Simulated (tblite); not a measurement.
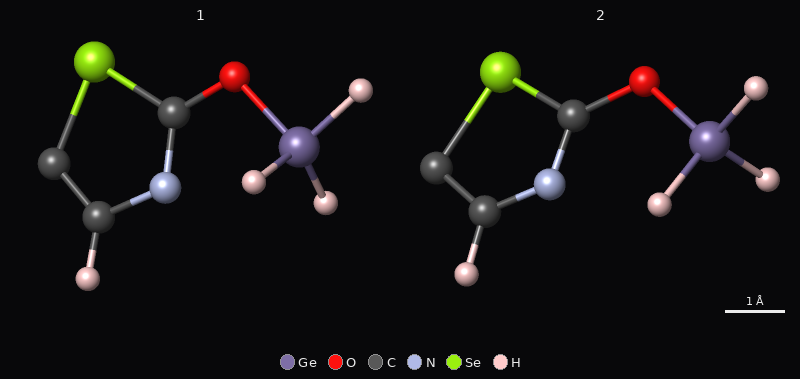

Two geometries of C$_{3}$H$_{4}$GeNOSe (multiplicity 2), drawn at one scale. One is the start of a relaxation, the other its converged end. Style: ball-and-stick. Shown at a tilt.

These are results of GFN2-xTB geometry optimisation, gas phase in tblite, not measurements. 

Which of the two is the end point?

Structure 1 is the relaxed one. An H atom moves most after the best rigid fit: 0.82 Å. By element the largest moves are H 0.82 Å, C 0.31 Å, N 0.28 Å, Se 0.27 Å, O 0.26 Å, Ge 0.20 Å. Near-neighbour distances that change, for instance: Ge–N 3.086 → 2.672 Å, C–Se 1.752 → 1.871 Å, C–O 1.423 → 1.304 Å, C–Se 1.971 → 1.876 Å. Bond angles that change, for instance: C–C–Se 97.4° → 113.7°, O–Ge–H 109.5° → 97.7°, C–Se–C 92.0° → 82.0°. Among other motions, torsion angles change about Ge–O by about 30°. Over 62 geometry steps the energy falls by 133.5 kJ/mol. The run took 0.39 s on 1 thread of Intel(R) Xeon(R) Platinum 8488C, with other jobs on the host.
